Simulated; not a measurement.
# Quasiparticle gap of MoSi2N4/MoSi2N4 (MoSi2N4 type multilayer), part 2 of 3

How far does one-shot GW move the PBEsol gap of MoSi2N4/MoSi2N4 (MoSi2N4 type multilayer)?

PBEsol, then G0W0 on it, plane waves, PAW. Known limits of the many-body steps: finite bands, screening cutoff and k mesh; no spin-orbit coupling in G0W0; screening cutoff under 40 eV in some runs.

So far. Step 2 (Relaxing the structure): The program's warnings for this run: xc potential rough in thin density.

**3. Bands along the symmetry lines**

Levels along a band path and on the mesh show where this functional puts the band edges.

This step: DFT, PBEsol, plane waves, PAW.

The cell differs from the one that the last finished run ended in (c 61.400 → 56.400 Å).

input.yaml

```yaml
crystal:
  lattice:
    - [2.8791578007, 0.0, 0.0]
    - [-1.4395789003, 2.4934237969, 0.0]
    - [0.0, 0.0, 56.4]
  atoms:
    - { symbol: Mo, position: [0.0, 0.0, 0.41474025] }
    - { symbol: "N", position: [0.3333333333, 0.6666666667, 0.4365931305] }
    - { symbol: "N", position: [0.3333333333, 0.6666666667, 0.3928692636] }
    - { symbol: Si, position: [0.3333333333, 0.6666666667, 0.4673304394] }
    - { symbol: Si, position: [0.3333333333, 0.6666666667, 0.3621036953] }
    - { symbol: "N", position: [0.6666666667, 0.3333333333, 0.4762082946] }
    - { symbol: "N", position: [0.6666666667, 0.3333333333, 0.3530384025] }
    - { symbol: Mo, position: [0.0, 0.0, 0.58525975] }
    - { symbol: "N", position: [0.6666666667, 0.3333333333, 0.6071307364] }
    - { symbol: "N", position: [0.6666666667, 0.3333333333, 0.5634068695] }
    - { symbol: Si, position: [0.6666666667, 0.3333333333, 0.6378963047] }
    - { symbol: Si, position: [0.6666666667, 0.3333333333, 0.5326695606] }
    - { symbol: "N", position: [0.3333333333, 0.6666666667, 0.6469615975] }
    - { symbol: "N", position: [0.3333333333, 0.6666666667, 0.5237917054] }
  periodic: [true, true, false]
kpoints:
  mp_grid: { grid: [9, 9, 1] }
  band_path:
    path:
      - [0, 0, 0]
      - [0.5, 0, 0]
      - [0.3333333333333, 0.3333333333333, 0]
      - [0, 0, 0]
    npoints: 10
hamiltonian:
  xc: pbesol
scf:
  occupations: { method: fermi_dirac, width: 0.02 }
  n_extra_bands: 8
output:
  eigenvalues: true
  forces: true
  stress: true
  write_density: true
  write_potential: true
  elf: true
  volumetric_format: npy
```

On the command line:

```bash
> dft run input.yaml --threads 4 --pin off --max-ram 17510MiB --backend cpu --events-out ev --progress --plain --runs-dir out
```

Numbers of over 12 decimals in the logs are rounded to 6 here.

The program printed:

```text
[...]
Crystal: 14 atoms, lattice volume = 404.893 Å³
Basis set: ecut = 420 eV, 7917 PW (Γ), exchange–correlation on 40×40×768 points (8 copies of the dense FFT grid, shifted against one another)
Bands: 50, of which v1, the nominal top of the filled ones, is band 42 counted from 1 (41 counted from 0)
Symmetry: 12 space group operations
[...]
k-points: 12 of 81
[...]
SCF iter   1: F=—  HF=-15323.817271 eV  |F-HF|=—  |Δ(HF+E_count)|=         —  Δρ=7.92e-3  dr2=2.48e-1  ethr=1.77e-3  ⟨swp⟩=15.8  Hψ=4796  notcnv=0
[...]
SCF iter   9: F=-15323.767270 eV  HF=-15323.767270 eV  |F-HF|=1.41e-8  |Δ(HF+E_count)|=   2.92e-7  Δρ=4.59e-6  dr2=9.52e-8  ethr=1.19e-10  ⟨swp⟩=27.0  Hψ=8758  notcnv=0
SCF 1 converged in 9 iterations: F = -15323.767270 eV  dr2 = 9.52e-8
[...]
NSCF: frozen V_eff on 31 k-points
[...]
SCF converged after 9 iterations
Free energy (F): -15323.767270 eV
[...]
Internal energy: -15323.767270 eV  (E = F + TS)
E sigma→0 (E₀):  -15323.767270 eV
Fermi energy:    -4.496741 eV
[...]
--- Forces (eV/Å), atoms counted from 1 ---
  atom   1  Mo    -0.00000000     0.00000000    -0.03269285
  atom   2  N     -0.00000000     0.00000000     0.00682596
  atom   3  N     -0.00000000     0.00000000    -0.02259111
  atom   4  Si    -0.00000000     0.00000000     0.00217526
  atom   5  Si    -0.00000000     0.00000000    -0.08967471
  atom   6  N      0.00000000    -0.00000000     0.00455003
  atom   7  N      0.00000000    -0.00000000    -0.03809264
  atom   8  Mo     0.00000000     0.00000000     0.03269285
  atom   9  N      0.00000000    -0.00000000     0.02259111
  atom  10  N      0.00000000    -0.00000000    -0.00682596
  atom  11  Si     0.00000000    -0.00000000     0.08967471
  atom  12  Si     0.00000000     0.00000000    -0.00217526
  atom  13  N     -0.00000000     0.00000000     0.03809264
  atom  14  N     -0.00000000     0.00000000    -0.00455003
  max |Σ_I F_I| component: 1.39e-16 eV/Å
--- 2D stress c σ (N/m, compression-positive) ---
        7.359183       0.000000       0.000000
        0.000000       7.359183       0.000000
        0.000000       0.000000       0.000000
  P = ½ c Tr σ = 7.3592 N/m
--- Band table (eV; the first three rows and the last of 12) ---
  k-point 0: bands = [... 38 lower, -8.0141, -7.3605, -5.4442, -5.3216, -2.5566, -2.5566, -2.5554, -2.5554, ... 4 higher]
  k-point 1: bands = [... 38 lower, -7.6954, -7.3295, -5.6950, -5.6426, -2.7532, -2.6723, -2.6008, -2.6004, ... 4 higher]
  k-point 2: bands = [... 38 lower, -7.8515, -7.4511, -6.4368, -6.4157, -2.6827, -2.6597, -2.6577, -2.5775, ... 4 higher]
  k-point 11: bands = [... 38 lower, -7.7403, -7.7403, -5.7871, -5.7871, -3.6442, -3.6442, -1.2087, -1.2087, ... 4 higher]
```

Run time: 15 s. Hardware: 4 threads of Arm Neoverse V1, shared host; peak memory 0.99 GiB.

This step gave:

```yaml
filled_bands: 42
gap: 1.677 eV
valence_top_at: Γ
conduction_bottom_at: K
least_direct_gap: 2.143 eV
cell_height: 56.40 Å
thickness_between_outer_atoms: 16.58 Å
ionisation_potential_top_face: 5.321 eV
electron_affinity_top_face: 3.644 eV
```

Over mesh and path the gap is 1.677 eV, from k = Γ to k = (0.333, 0.333, 0.000). The least direct gap found is 2.143 eV, at k = (0.333, 0.333, 0.000). The program's warnings for this run: xc potential rough in thin density.

Electronic bands along the path, in eV, zero at the top of the highest nominally filled band:

```tsv
point	band 39	band 40	band 41	band 42	band 43	band 44	band 45	band 46
Γ	-2.69	-2.04	-0.12	0.00	2.77	2.77	2.77	2.77
M	-2.12	-2.02	-1.18	-1.16	2.24	2.28	2.74	2.80
K	-2.42	-2.42	-0.47	-0.47	1.68	1.68	4.11	4.11
Γ	-2.69	-2.04	-0.12	0.00	2.77	2.77	2.77	2.77
```

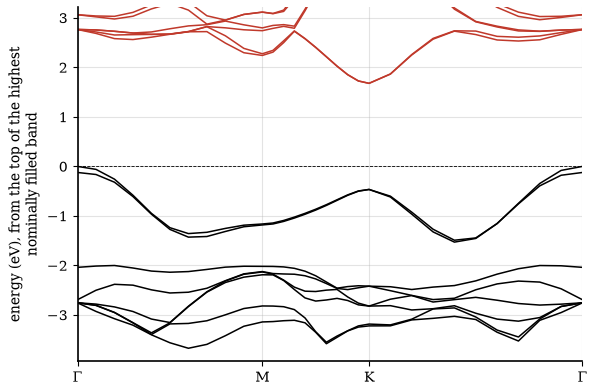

Electronic bands along the path; lines of filled and empty bands in two colours.

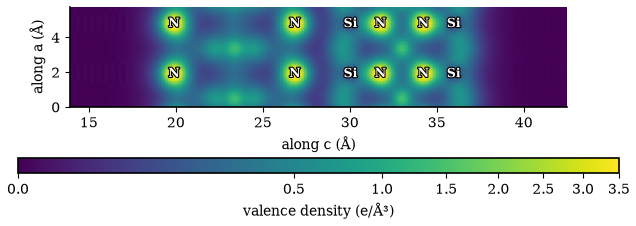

Valence density in the ca plane at fractional y = 0.333, with atoms of N and Si within 0.2 Å of it. It is the smooth field of the valence electrons, not physical close to the nuclei. The colour scale is stretched toward low values. The far vacuum is left out of the map.

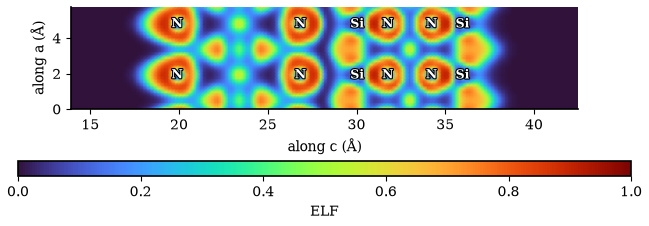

ELF in the ca plane at fractional y = 0.333, with atoms of N and Si within 0.2 Å of it. It is the smooth field of the valence electrons, not physical close to the nuclei. The far vacuum is left out of the map.

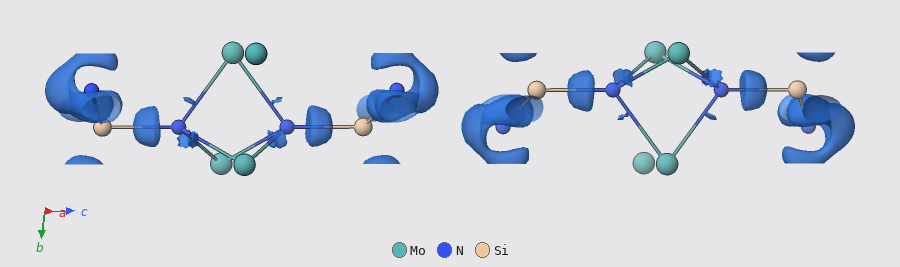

Surface of ELF = 0.83. Bonds to atoms that aren't drawn are left out.

**4. One-shot GW**

G0W0 replaces the xc potential by a self-energy built once from the orbitals of the start. Levels are corrected in the window of bands that the input names, at points of the mesh.

This step: G0W0 on PBEsol, plane waves, PAW.

Changes to input.yaml since step 3:

```diff
@@ -22,10 +22,3 @@
 kpoints:
-  mp_grid: { grid: [9, 9, 1] }
-  band_path:
-    path:
-      - [0, 0, 0]
-      - [0.5, 0, 0]
-      - [0.3333333333333, 0.3333333333333, 0]
-      - [0, 0, 0]
-    npoints: 10
+  mp_grid: { grid: [6, 6, 1] }
 hamiltonian:
@@ -33,11 +26,9 @@
 scf:
-  occupations: { method: fermi_dirac, width: 0.02 }
-  n_extra_bands: 8
-output:
-  eigenvalues: true
-  forces: true
-  stress: true
-  write_density: true
-  write_potential: true
-  elf: true
-  volumetric_format: npy
+  occupations: { method: fixed }
+  convergence: { dr2_threshold: 1.0e-10 }
+gw:
+  n_empty_bands: 277
+  ecut_chi: 45.0
+  qp_bands: [v4, c4]
+  qp_kpoints: band_edges
+  screening: { model: contour_deformation }
```

The program printed:

```text
[...]
Crystal: 14 atoms, lattice volume = 404.893 Å³
Basis set: ecut = 420 eV, 7917 PW (Γ)
Bands: 56, of which v1, the nominal top of the filled ones, is band 42 counted from 1 (41 counted from 0)
Symmetry: 12 space group operations
[...]
k-points: 7 of 36
[...]
SCF iter   1: F=—  HF=-15323.811786 eV  |F-HF|=—  |Δ(HF+E_count)|=         —  Δρ=7.89e-3  dr2=2.47e-1  ethr=1.77e-3  ⟨swp⟩=7.3  Hψ=2307  notcnv=0  defer=79
[...]
SCF iter  13: F=-15323.763556 eV  HF=-15323.763556 eV  |F-HF|=2.35e-10  |Δ(HF+E_count)|=  4.55e-11  Δρ=7.44e-8  dr2=2.22e-11  ethr=1.00e-12  ⟨swp⟩=25.1  Hψ=2833  notcnv=0
SCF 1 converged in 13 iterations: F = -15323.763556 eV  dr2 = 2.22e-11
[...]
G₀W₀ screening: q 1/7
[... further progress lines ...]
SCF converged after 13 iterations
Free energy (F): -15323.763556 eV
[...]
Internal energy: -15323.763556 eV  (E = F + TS)
E sigma→0 (E₀):  -15323.763556 eV
Fermi energy:    -5.324811 eV
[...]
--- Band table (eV; the first three rows and the last of 7) ---
  k-point 0: bands = [... 38 lower, -8.0160, -7.3622, -5.4474, -5.3248, -2.5583, -2.5583, -2.5572, -2.5572, ... 10 higher]
  k-point 1: bands = [... 38 lower, -7.7507, -7.3986, -6.0505, -6.0300, -2.7503, -2.6474, -2.6412, -2.6403, ... 10 higher]
  k-point 2: bands = [... 38 lower, -7.8165, -7.4208, -6.7592, -6.6738, -2.5869, -2.5407, -2.5379, -2.4598, ... 10 higher]
  k-point 6: bands = [... 38 lower, -7.7411, -7.7411, -5.7883, -5.7883, -3.6478, -3.6478, -1.2097, -1.2097, ... 10 higher]
  ° read free of the cell's end (the report's vacuum.weakly_bound_levels)
--- G₀W₀: contour deformation, 6 samples at zero and on the imaginary axis and 2 off it, 36 q-points, 277 empty bands' worth ---
  eigenvalues of the whole cell's RPA ε∞ on this k-mesh (on a slab, of 1 + 4πα/V) = 1.2721, 3.8708, 3.8708; static W/v taken at q = 0 is 0.358500
  gw.qp_kpoints: band_edges: 6 of 7 stored k-points solved, in 1 pass; an edge of the gap read off the rows below is read off those points alone
    valence top: of the k-points left out ik 4 came nearest to being solved in a further pass, in band 42 (counted from 1, as in the quasiparticle table): it holds the edge there only if its correction is more favourable than any solved in that band by at least 1.385 eV; those differ by 0.248 eV
    conduction bottom: of the k-points left out ik 4 came nearest to being solved in a further pass, in band 43 (counted from 1, as in the quasiparticle table): it holds the edge there only if its correction is more favourable than any solved in that band by at least 0.753 eV; those differ by 0.273 eV
    ik  band        ε_KS         Σx   Σc(E_QP)       V_xc       Z   E_QP_lin       E_QP  E_QP is
     0    39     -8.0160   -21.2853     3.7735   -17.4012  0.7628    -8.1269    -8.1266  root
     0    40     -7.3622   -21.6142     3.7274   -17.8473  0.7693    -7.4018    -7.4018  root
     0    41     -5.4474   -20.9941     1.4827   -19.9893  0.7671    -4.9722    -4.9695  root
     0    42     -5.3248   -21.1449     1.5732   -20.0587  0.7685    -4.8405    -4.8378  root
     0    43     -2.5583   -15.1695    -3.7082   -20.1978  0.7599    -1.1904    -1.2383  root
     0    44     -2.5583   -15.1695    -3.7082   -20.1978  0.7599    -1.1904    -1.2383  root
     0    45     -2.5572   -15.1758    -3.7080   -20.2040  0.7598    -1.1889    -1.2369  root
     0    46     -2.5572   -15.1758    -3.7080   -20.2040  0.7598    -1.1889    -1.2369  root
     1    39     -7.7507   -21.6617     3.7581   -17.9378  0.7633    -7.7166    -7.7166  root
     1    40     -7.3986   -21.7531     3.7477   -17.9994  0.7676    -7.4047    -7.4047  root
     1    41     -6.0505   -20.8867     1.7957   -19.5205  0.7624    -5.6236    -5.6210  root
     1    42     -6.0300   -20.8881     1.8101   -19.5045  0.7630    -5.6060    -5.6035  root
     1    43     -2.7503   -14.6171    -3.7207   -19.5658  0.7689    -1.4856    -1.5223  root
     1    44     -2.6474   -14.8184    -3.7044   -19.7784  0.7662    -1.3507    -1.3918  root
     1    45     -2.6412   -15.4171    -3.7823   -20.5254  0.7604    -1.2674    -1.3152  root
     1    46     -2.6403   -15.4189    -3.7823   -20.5275  0.7604    -1.2661    -1.3140  root
     2    39     -7.8165   -21.1921     3.7357   -17.3254  0.7618    -7.9478    -7.9475  root
     2    40     -7.4208   -21.4982     3.7013   -17.7168  0.7667    -7.5010    -7.5008  root
     2    41     -6.7592   -20.2352     1.9565   -18.5986  0.7600    -6.4409    -6.4392  root
     2    42     -6.6738   -20.4910     2.0945   -18.7055  0.7616    -6.3664    -6.3649  root
     2    43     -2.5869   -13.3796    -4.0507   -18.6407  0.7736    -1.3399    -1.3764  root
     2    44     -2.5407   -16.2473    -4.2208   -21.8440  0.7568    -1.1081    -1.1648  root
     2    45     -2.5379   -16.2549    -4.2211   -21.8525  0.7567    -1.1046    -1.1615  root
     2    46     -2.4598   -14.1025    -4.0199   -19.3822  0.7665    -1.1547    -1.2000  root
     3    39     -7.4481   -21.7806     3.5385   -18.5062  0.7579    -7.1851    -7.1840  root
     3    40     -7.3419   -21.4797     3.8035   -17.5306  0.7675    -7.4879    -7.4875  root
     3    41     -6.5063   -20.0346     1.8877   -18.4415  0.7682    -6.2130    -6.2117  root
     3    42     -6.4871   -20.1520     1.9251   -18.5250  0.7678    -6.1903    -6.1890  root
     3    43     -3.0824    -8.8289    -4.1204   -13.9969  0.8027    -2.0137    -2.0349  root
     3    44     -3.0480    -8.6001    -4.1313   -13.7929  0.8029    -1.9644    -1.9865  root
     3    45     -2.5827    -9.6126    -4.2052   -14.9609  0.7934    -1.4087    -1.4395  root
     3    46     -2.5260    -8.9129    -4.2348   -14.2960  0.7974    -1.3475    -1.3776  root
     5    39     -7.7024   -21.4130     3.7855   -17.4732  0.7623    -7.8572    -7.8568  root
     5    40     -7.5392   -21.5691     3.8211   -17.6151  0.7655    -7.6724    -7.6720  root
     5    41     -6.4414   -20.8217     1.8488   -19.4003  0.7629    -6.0165    -6.0139  root
     5    42     -6.3980   -20.9653     1.9334   -19.4545  0.7634    -5.9779    -5.9754  root
     5    43     -2.8060   -16.7560    -3.7534   -21.8282  0.7574    -1.4392    -1.4872  root
     5    44     -2.7844   -16.8833    -3.7500   -21.9604  0.7565    -1.4077    -1.4572  root
     5    45     -1.7269   -11.4582    -4.5742   -17.2627  0.7768    -0.4558    -0.4966  root
     5    46     -1.6450   -13.7094    -4.6679   -19.6804  0.7595    -0.2866    -0.3419  root
     6    39     -7.7411   -21.0233     3.5449   -17.2428  0.7641    -7.9779    -7.9767  root
     6    40     -7.7411   -21.0233     3.5449   -17.2428  0.7641    -7.9779    -7.9767  root
     6    41     -5.7883   -20.9002     1.4183   -20.0282  0.7683    -5.2453    -5.2420  root
     6    42     -5.7883   -20.9002     1.4183   -20.0282  0.7683    -5.2453    -5.2420  root
     6    43     -3.6478   -17.1377    -3.1464   -21.5657  0.7634    -2.3287    -2.3663  root
     6    44     -3.6478   -17.1377    -3.1464   -21.5657  0.7634    -2.3287    -2.3663  root
     6    45     -1.2097   -15.9851    -4.9566   -22.2612  0.7372     0.1817     0.1098  root
     6    46     -1.2097   -15.9851    -4.9566   -22.2612  0.7372     0.1817     0.1098  root
```

It took 2.7 min on 4 threads; peak memory 2.1 GiB; 10 min of CPU time.

Numbers from this step:

- bands summed: 319
- plane waves in the screening matrix: 307
- q-points in the mesh: 36
- G0W0 gap over the corrected points: 2.472 eV
- k of the valence top: 0, 0, 0
- k of the conduction bottom: 0.3333, 0.3333, 0
- starting gap on the mesh: 1.677 eV
- Z at the valence top: 0.7685
- Z at the conduction bottom: 0.7634
- least direct G0W0 gap over the corrected points: 2.876 eV

Over 6 of 7 irreducible mesh points the G0W0 gap is 2.472 eV, from k = Γ to k = (0.333, 0.333, 0.000). The PBEsol gap of this run on the mesh is 1.677 eV. The two states that bound the G0W0 gap lie that far apart at the start, so the correction of the gap is 2.472 − 1.677 = +0.795 eV. The start of this run differs from the step before in mesh (9×9×1 and 6×6×1).

Labels follow the order of the start: v1 is the top filled band, c1 the lowest empty one; levels that stay degenerate share a row, the window can cut a multiplet, doubted levels are not marked in this list, bands outside the window were not corrected, and the list may be a part of the corrected levels. The levels before and after the correction (eV, zero at the valence-band top of each column):

```tsv
	conduction bottom	valence top
Kohn-Sham	1.68	0.00
G0W0	2.47	0.00
```

```tsv
	level	occupation	energy (eV)
Kohn-Sham	Γ v3	2	-2.037
Kohn-Sham	Γ v2	2	-0.123
Kohn-Sham	Γ v1	2	0.000
Kohn-Sham	Γ c1-c3	0	2.766
Kohn-Sham	(0.333 0.333 0) v3	2	-2.416
Kohn-Sham	(0.333 0.333 0) v2-v1	2	-0.464
Kohn-Sham	(0.333 0.333 0) c1-c2	0	1.677
Kohn-Sham	(0.333 0.333 0) c3	0	4.115
G0W0	Γ v3	2	-2.564
G0W0	Γ v2	2	-0.132
G0W0	Γ v1	2	0.000
G0W0	Γ c1-c3	0	3.600
G0W0	(0.333 0.333 0) v3	2	-3.139
G0W0	(0.333 0.333 0) v2-v1	2	-0.404
G0W0	(0.333 0.333 0) c1-c2	0	2.472
G0W0	(0.333 0.333 0) c3	0	4.948
```

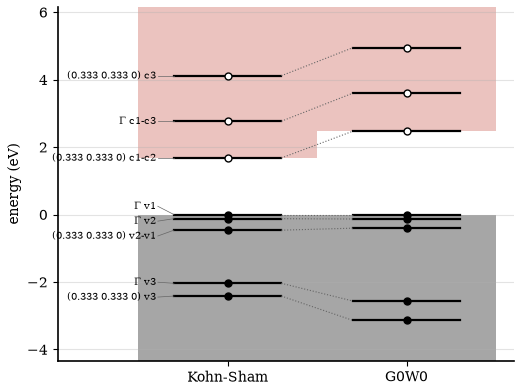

Levels before and after the correction. Shaded: valence and conduction bands. Filled marks are occupied levels, open marks empty ones.

The parts of the quasiparticle energy for the two states that bound the G0W0 gap, in eV on the run's own scale (QP = start + Σx + Σc − Vxc, with Σc at the quasiparticle energy):

```tsv
edge	k	band	start	Σx	Σc	Vxc	Z	QP
valence top	Γ	42	−5.325	−21.145	1.573	−20.059	0.768	−4.838
conduction bottom	(0.333, 0.333, 0.000)	43	−3.648	−17.138	−3.146	−21.566	0.763	−2.366
```

(Continued in part 3 of 3.)

[Paths, hosts, dates, memory and timing lines, banners, echoed tables and standing remarks are left out of the program output.]

[Logs are printed without paths, hosts, clocks, repeated set-up lines and the standing remarks that a program may print on its own settings, such as how far it seeks lower states.]

[Runs of the session that timed out or met a known fault of the program may be left out.]

[Cells called generated may have been cut or substituted from an entry of the Crystallography Open Database or the Materials Project.]

[Hosts, paths, dates, database ids (printed as entryN), source tags and the programs' standing remarks are cut or masked in the printed files.]
